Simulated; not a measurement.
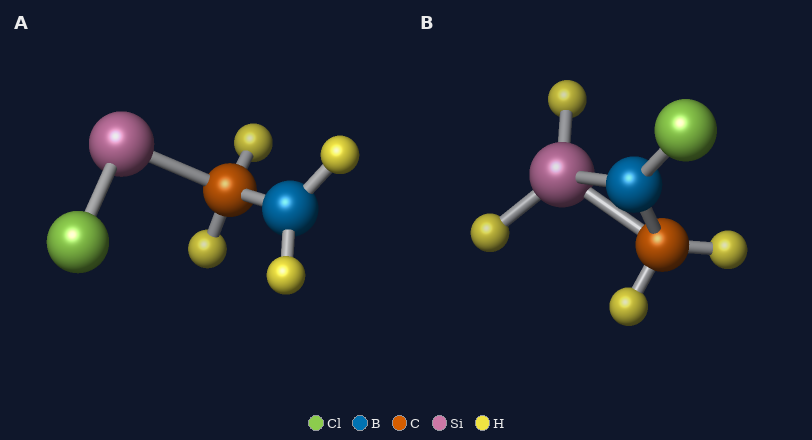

2 stationary structures of one formula. Geometries: PBE0-D4/def2-TZVP. Electronic energies: r2SCAN-D4/def2-TZVPP, without zero-point energy. No frequency run is at hand to confirm each as a minimum. Each is one conformer, not always the lowest.

> Which structure is the most stable?

A is lowest (C1); B lies 6.2 kcal/mol above it (C1).

Give E(B) − E(A) in kcal/mol at these levels too: PBE0-D4/def2-TZVP; RHF-CCSD(T) (frozen core)/def2-TZVPP; ωB97M-V/def2-TZVPP; B3LYP-D4/def2-TZVPP; PBE-D4/def2-TZVPP; r2SCAN-D4/def2-TZVPP; PBE0-D4/def2-TZVPP.

```csv
level,E(B) − E(A) (kcal/mol)
PBE0-D4/def2-TZVP,+7.6
RHF-CCSD(T) (frozen core)/def2-TZVPP,+11.0
ωB97M-V/def2-TZVPP,+13.1
B3LYP-D4/def2-TZVPP,+13.0
PBE-D4/def2-TZVPP,+7.3
r2SCAN-D4/def2-TZVPP,+6.2
PBE0-D4/def2-TZVPP,+7.7
```

Time and hardware: 14 timed runs behind this (inputs of 8 atoms) took 2.4 to 65 s of wall time each (median 5.8 s), on 2 threads of Arm Neoverse V1. The hosts were shared with other jobs. The program was a development build.
